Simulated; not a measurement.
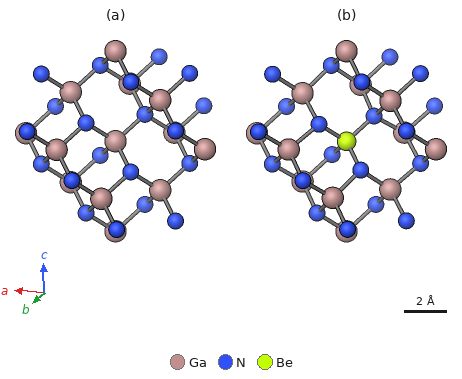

Left: perfect GaN. Right: the same region with one point defect, after relaxing the atoms in a supercell of 64 sites. Style: ball-and-stick. Shown: the atoms within 5.4 Å of one point, in a slice 5.0 Å thick across the line of sight, from a free direction.

These are results of an electronic-structure code, DFT, PBEsol, PAW, plane waves, not measurements. (plane-wave cutoff 420 eV; k-point mesh 1 × 1 × 1; mesh shifted by (0.25, 0.25, 0.25); no spin polarisation) Fermi-Dirac smearing of 0.01 eV. A uniform background neutralises the charged cell. The axes drawn are those of the host's conventional cell.

> What kind of defect was made?

A gallium atom is replaced by beryllium.

The charge state of the cell is −1.

> What does the relaxation do around it?

In the host the Ga atom has 4 N at 1.95 Å; the Be atom ends with 4 N at 1.82 Å. Of the host's atoms, a nitrogen atom moves furthest from its site, by 0.13 Å.

Limits of the set-up: the cell is charged, on a uniform background, and energies carry no finite-size correction.

The PBEsol relaxation behind this (64 atoms in its input) took 5.5 s (wall time) on one NVIDIA GB200 GPU, with 8 threads of Arm Neoverse V2. The machine was shared, so the time is rough. The program was a development build.
